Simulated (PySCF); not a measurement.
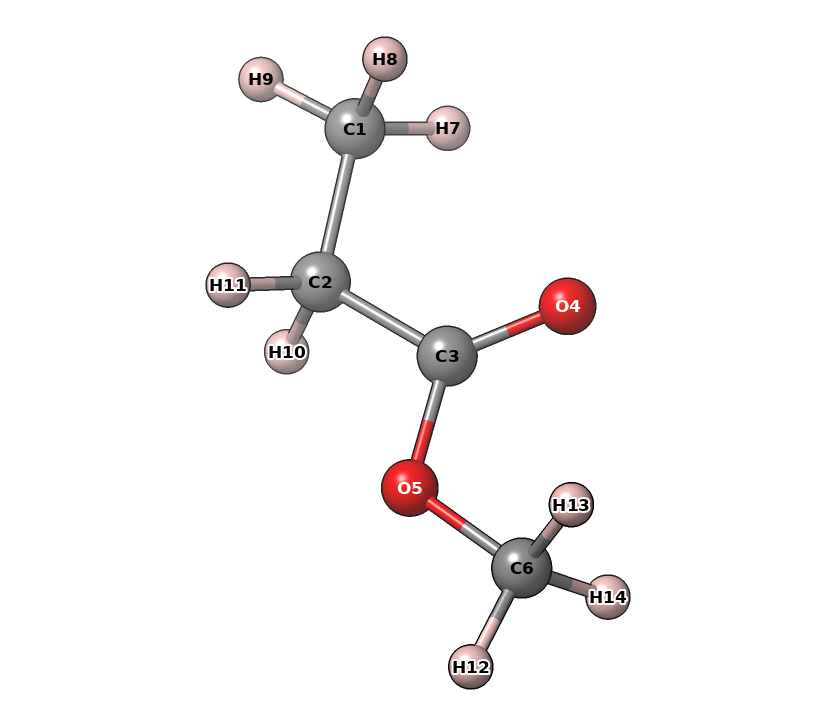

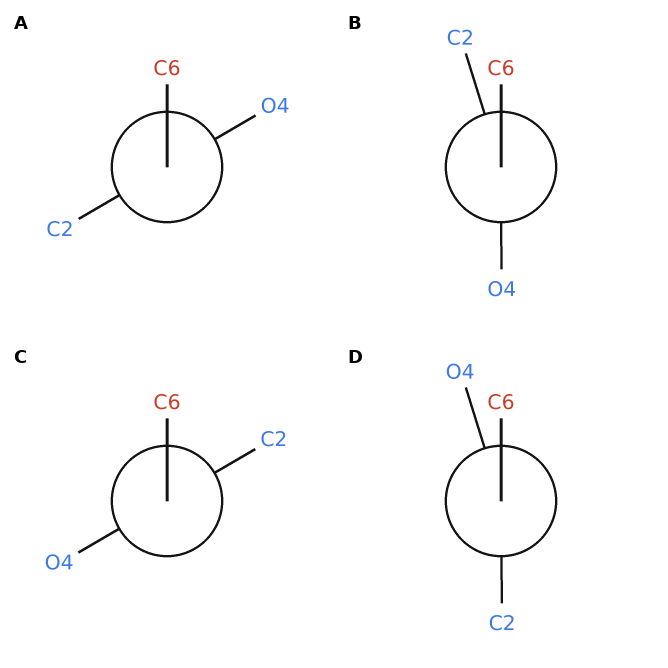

Distant atoms are faded towards the background colour. Bonds that would overlap in a projection are set slightly apart. The geometry was computed by an optimisation with PBE0-D3(BJ)/def2-SVP. No frequency run is at hand to confirm it as a minimum.

### Which Newman projection shows the view along O5–C3, with O5 in front?

D. The torsion angle C6–O5–C3–O4 is 0°, synperiplanar (eclipsed).

The PBE0-D3(BJ)/def2-SVP geometry optimisation behind this (14 atoms in its input) took 41 s on one thread (processor not recorded).
